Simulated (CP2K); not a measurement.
**BH2O (SMILES B[O]): PM3**

What is the vertical doublet–quartet gap of BH2O at PM3? 

Program for the calculation: CP2K 2026.2.

3 further runs of the same task are left out: 1 that didn't finish, 2 set aside as unsound or not needed.

## 1. Starting point

The species is BH2O (4 atoms), meant as a doublet with charge 0. SMILES: `B[O]`. The coordinates come from a PBE0-D4/def2-TZVP relaxation.

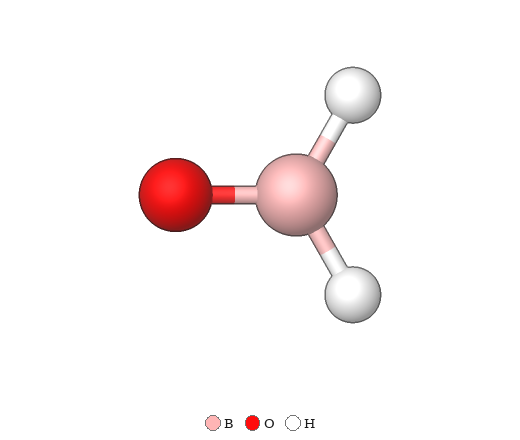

The structure, seen from a chosen angle (boron pink, oxygen red, hydrogen white).

## 2. The energy at PM3

job.inp

```
&FORCE_EVAL
   METHOD QUICKSTEP
   &DFT
      MULTIPLICITY 2
      LSD T
      &QS
         METHOD PM3
         EPS_DEFAULT 1.0E-10
         &SE
            &COULOMB
               CUTOFF [angstrom] 50
               RC_RANGE [angstrom] 0
            &END
            &EXCHANGE
               CUTOFF [angstrom] 50
               RC_RANGE [angstrom] 0
            &END
         &END
      &END
      &POISSON
         PERIODIC NONE
         POISSON_SOLVER ANALYTIC
      &END
      &SCF
         SCF_GUESS ATOMIC
         EPS_SCF 1.0E-07
         MAX_SCF 150
         ADDED_MOS 8
         &DIAGONALIZATION
            ALGORITHM STANDARD
         &END
         &MIXING
            METHOD DIRECT_P_MIXING
            ALPHA 0.4
         &END
      &END
      &PRINT
         &MOMENTS
            PERIODIC F
            REFERENCE COM
            MAX_MOMENT 1
         &END
         &MO ON
            ENERGIES T
            OCCUPATION_NUMBERS T
            NDIGITS 6
            &EACH
               QS_SCF 0
            &END
            ADD_LAST NUMERIC
         &END
         &HIRSHFELD OFF
         &END
      &END
   &END
   &SUBSYS
      &CELL
         ABC 10.1 9.5 9.5
         PERIODIC NONE
      &END
      &COORD
         B      5.062550     4.594300     4.813250
         O      6.088950     4.263800     5.505250
         H      4.011050     4.016900     4.979950
         H      5.147550     5.483100     3.994750
      &END
   &END
&END
&GLOBAL
   PROJECT job
   RUN_TYPE ENERGY
   PRINT_LEVEL MEDIUM
&END
```

Started as:

```
$ OMP_NUM_THREADS=1 cp2k.psmp -i job.inp -o job.out
```

Output, cut to the lines that bear on the results:

```text
CP2K| version string:                                       CP2K version 2026.2
[...]
 GLOBAL| Method name                                                        CP2K
[...]
 GLOBAL| Run type                                                         ENERGY
[...]
 *** WARNING in qs_environment.F:2191 :: More ADDED_MOs requested for beta ***
 *** spin than available.                                                  ***
 *** WARNING in qs_environment.F:2210 :: More added MOs requested than     ***
 *** available. The full set of unoccupied MOs will be used. Use           ***
 *** 'ADDED_MOS -1' to always use all available MOs and to get rid of this ***
[...]
                             - Atoms:                                          4
[...]
                             - Spherical basis functions:                     10
[...]
 Number of electrons:                                                          6
[...]
     1 P_Mix/Diag. 0.40E+00    0.0     0.31979321       -11.6829961437 -1.17E+01
[...]
    26 DIIS/Diag.  0.41E-07    0.0     0.00000004       -14.0296958651 -2.38E-13
  *** SCF run converged in    26 steps ***
  Core-core repulsion energy [eV]:                            285.27772930622712
  Core Hamiltonian energy [eV]:                              -606.59238340294337
  Two-electron integral energy [eV]:                         -120.90557096120683
  Electronic energy [eV]:                                    -667.04516888354681
  Total energy [eV]:                                         -381.76743957731964
  Atomic reference energy [eV]:                               380.58462521896763
  Heat of formation [kcal/mol]:                               -27.27634924813286
[...]
 SE_DIPOLE| Moment [Debye]          1.03057061      -0.33187036       0.69483455
 SE_DIPOLE| Derivative [a.u.]       0.00000000       0.00000000       0.00000000
 ENERGY| Total FORCE_EVAL ( QS ) energy [hartree]            -14.029695865149350
[...]
```

It took 0.3 s on 1 thread of Arm Neoverse V1, shared host.

## 3. The quartet, same level

gas.inp

```
&FORCE_EVAL
  METHOD Quickstep
  &DFT
    CHARGE 0
    MULTIPLICITY 4
    UKS T
    &QS
      METHOD PM3
      EPS_DEFAULT 1.0E-10
      &SE
        &COULOMB
          CUTOFF [angstrom] 50
          RC_RANGE [angstrom] 0
        &END COULOMB
        &EXCHANGE
          CUTOFF [angstrom] 50
          RC_RANGE [angstrom] 0
        &END EXCHANGE
      &END SE
    &END QS
    &POISSON
      PERIODIC NONE
      POISSON_SOLVER ANALYTIC
    &END POISSON
    &SCF
      SCF_GUESS ATOMIC
      EPS_SCF 1.0E-07
      MAX_SCF 150
      ADDED_MOS 8
      &DIAGONALIZATION
        ALGORITHM STANDARD
      &END DIAGONALIZATION
      &MIXING
        METHOD DIRECT_P_MIXING
        ALPHA 0.4
      &END MIXING
    &END SCF
    &PRINT
      &MOMENTS
        PERIODIC F
        REFERENCE COM
        MAX_MOMENT 1
      &END MOMENTS
      &MO ON
        ENERGIES T
        OCCUPATION_NUMBERS T
        NDIGITS 6
        &EACH
          QS_SCF 0
        &END EACH
        ADD_LAST NUMERIC
      &END MO
      &HIRSHFELD OFF
      &END HIRSHFELD
    &END PRINT
  &END DFT
  &SUBSYS
    &CELL
      ABC [angstrom] 10.1 9.5 9.5
      PERIODIC NONE
    &END CELL
    &COORD
      B      5.062550     4.594300     4.813250
      O      6.088950     4.263800     5.505250
      H      4.011050     4.016900     4.979950
      H      5.147550     5.483100     3.994750
    &END COORD
  &END SUBSYS
&END FORCE_EVAL

&GLOBAL
  PROJECT_NAME gas
  RUN_TYPE ENERGY
  PRINT_LEVEL MEDIUM
&END GLOBAL
```

Started as:

```
$ OMP_NUM_THREADS=1 cp2k.psmp -i gas.inp -o gas.out
```

Output, cut to the lines that bear on the results:

```text
CP2K| version string:                                       CP2K version 2026.2
[...]
 GLOBAL| Method name                                                        CP2K
[...]
 GLOBAL| Run type                                                         ENERGY
[...]
 *** WARNING in qs_environment.F:2191 :: More ADDED_MOs requested for beta ***
 *** spin than available.                                                  ***
 *** WARNING in qs_environment.F:2210 :: More added MOs requested than     ***
 *** available. The full set of unoccupied MOs will be used. Use           ***
 *** 'ADDED_MOS -1' to always use all available MOs and to get rid of this ***
[...]
                             - Atoms:                                          4
[...]
                             - Spherical basis functions:                     10
[...]
 Number of electrons:                                                          7
[...]
     1 P_Mix/Diag. 0.40E+00    0.0     0.41847052       -11.6829961437 -1.17E+01
[...]
    60 DIIS/Diag.  0.84E-07    0.0     0.00000008       -13.7906116767 -1.78E-13
  *** SCF run converged in    60 steps ***
  Core-core repulsion energy [eV]:                            285.27772930622712
  Core Hamiltonian energy [eV]:                              -591.22078707074502
  Two-electron integral energy [eV]:                         -138.63714037306974
  Electronic energy [eV]:                                    -660.53935725727990
  Total energy [eV]:                                         -375.26162795105273
  Atomic reference energy [eV]:                               380.58462521896763
  Heat of formation [kcal/mol]:                               122.75124283137724
[...]
 SE_DIPOLE| Moment [Debye]          1.59970510      -0.51474869       1.07818938
 SE_DIPOLE| Derivative [a.u.]       0.00000000       0.00000000       0.00000000
 ENERGY| Total FORCE_EVAL ( QS ) energy [hartree]            -13.790611676687565
[...]
```

Run time: 0.36 s. Hardware: 1 thread of Arm Neoverse V1, shared host.

## 4. Summary of results

At PM3:

| quantity | value |
| --- | --- |
| doublet: total energy | -14.02970 Eh |
| doublet: dipole moment | 1.29 D |
| doublet: HOMO energy (highest over α and β) | -11.08 eV |
| doublet: LUMO energy (lowest over α and β) | -1.19 eV |
| doublet: heat of formation | -27.3 kcal/mol |
| quartet: total energy | -13.79061 Eh |
| quartet: dipole moment | 2.00 D |
| quartet: HOMO energy (highest over α and β) | -8.80 eV |
| quartet: LUMO energy (lowest over α and β) | -5.84 eV |
| quartet: heat of formation | 122.8 kcal/mol |
| vertical energy of the quartet above the doublet | 6.506 eV |

At this shape the quartet lies 6.51 eV (628 kJ/mol) above the doublet.
